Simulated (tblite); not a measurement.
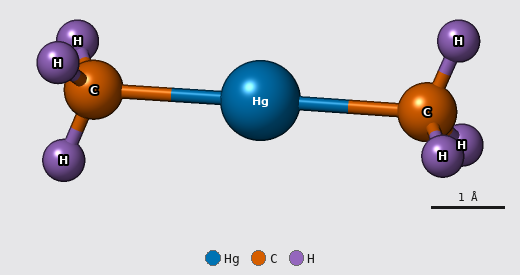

The structure (ball-and-stick view, seen at a tilt). Sticks mark near contacts. Bond lengths as drawn: C–H 1.09 Å and C–Hg 2.35 Å.

C2H6Hg: frequency calculation

The run: frequency calculation of C2H6Hg, SMILES [CH3][Hg][CH3]. Method and program: GFN2-xTB harmonic vibrations, gas phase (tblite 0.8.0).

The input
```
{"job": {"kind": "ir", "xc": "GFN2-xTB", "basis": "xTB"}, "charge": 0, "multiplicity": 1}
Hg     0.000715     0.007680    -0.005288
C     -0.002209    -0.014386     2.340997
H     -0.435788     0.905689     2.734079
H      1.015702    -0.104453     2.721632
H     -0.584796    -0.856162     2.716560
C      0.008063     0.017857    -2.351957
H     -1.012628     0.020647    -2.736614
H      0.517237    -0.866804    -2.736659
H      0.520825     0.901919    -2.733109
```

The first line tells a small driver script what to run in tblite; the rest is the geometry in Å.

Launch command:
```bash
OMP_NUM_THREADS=1 python <driver script> task.json out
```

Output
```
mode    cm-1     km/mol
  1     -21.7      0.00
  2      61.7      0.45
  3      61.8      0.45
  4     256.3      0.00
  5     310.7     97.10
  6     536.7      0.02
  7     537.5      0.01
  8     626.4    120.07
  9     626.9    120.21
 10    1203.4      0.01
 11    1230.1     24.38
 12    1471.1      0.32
 13    1471.2      0.37
 14    1471.9      3.49
 15    1472.0      3.47
 16    2975.6      1.04
 17    2983.6     20.76
 18    2984.0     18.33
 19    2985.1     31.90
 20    2987.6     61.75
 21    2987.9     59.58
ZPE 175.034  H(298)-E 195.826  G(298)-E 97.402 kJ/mol  S 330.11 J/(mol K)
```

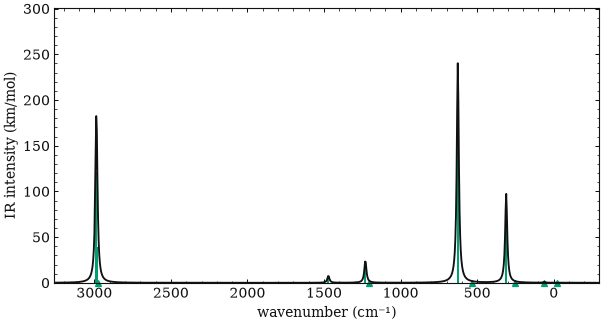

Harmonic infrared spectrum, unscaled: sticks (degenerate modes added up, dark ones marked on the axis) with a Lorentzian envelope of 16 cm⁻¹ full width, scaled to the tallest stick; imaginary modes are drawn at negative wavenumbers. 21 modes from 22i to 2988 cm⁻¹, 1 imaginary beyond 8i (22i cm⁻¹): not a clean minimum; so soft a mode can be a shallow saddle, an incomplete relaxation or noise of the force constants. The strongest line is at 627 cm⁻¹ (240 km/mol).

Summary

| quantity | value |
| --- | --- |
| outcome | converged |
| total energy | −219.6442 eV |
| zero-point energy | 41.8340 kcal/mol |
| hardware | 1 CPU thread, shared host |
| peak memory | 0.18 GiB |

The GFN2-xTB harmonic vibrations run behind this (9 atoms in its input) took 0.08 s of wall time on one thread of AMD EPYC 9R45. The machine was shared with other jobs, which can slow a run.
